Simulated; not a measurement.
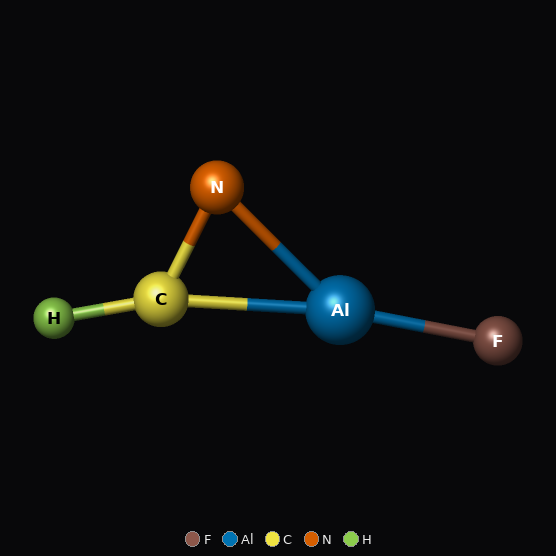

The structure as it stands in the input.

Input:

```yaml
crystal:
  periodic: [false, false, false]
  atoms:
    - {symbol: F, position_ang: [-2.088290, -0.890864, 1.099625]}
    - {symbol: Al, position_ang: [-0.728645, -0.338860, 0.383059]}
    - {symbol: C, position_ang: [0.852992, 0.037780, -0.430777]}
    - {symbol: N, position_ang: [0.176598, 1.120413, -0.177078]}
    - {symbol: H, position_ang: [1.837244, -0.002170, -0.916229]}
basis:
  gaussian: {orbitals: "6-31G*"}
hamiltonian: {xc: {name: BLYP}}
md: {timestep: 0.5 fs, n_steps: 30, ensemble: nvt_langevin, temperature: 1000, initial_velocities: maxwell_boltzmann, friction: 0.01, seed: 96}
```

It was started with:

```sh
dft run in.yaml --threads 2 --pin off --events-out ev --progress --plain --max-ram 4352MiB
```

Result (its end):

```
mean field -11855.16307439 eV, -435.6692072655 hartree, gradient 1.9e-5 eV, S^2 0.000000; 1 other end points of the search recorded, 0 dependent functions left out
the calculation of the forces begins
reference -11855.16336972 eV, -435.6692181189 hartree; 18, 18 occupied and 48, 48 virtual orbitals, 711 factors
md step    30: t =    15.00 fs  T =   519.0 K  F+E_penalty+E_count = -11855.16307439 eV  E_kin = 0.335404 eV  (30 SCF iters)
Total energy: -11855.16336972 eV, -435.6692181189 hartree
Atom 0 at    -2.097105    -0.911484     1.157158 Å, force     1.211510     0.416292    -0.787395 eV/Å
Atom 1 at    -0.709008    -0.344253     0.328976 Å, force    -1.607181    -1.207825     1.033593 eV/Å
Atom 2 at     0.876527     0.048722    -0.528640 Å, force    -0.605253     1.650447     0.217016 eV/Å
Atom 3 at     0.256758     1.136712     0.026736 Å, force     1.247181    -0.592486    -0.805319 eV/Å
Atom 4 at     1.791278     0.148471    -1.170276 Å, force    -0.246258    -0.266427     0.342106 eV/Å
Dipole moment:     0.013423    -0.334354    -0.122096 e Å
```

The run converged.

Cost: the run behind this (5 atoms in its input) took 25 s (wall time) on 2 threads of Arm Neoverse V1. The host was shared, and the program was a development build.
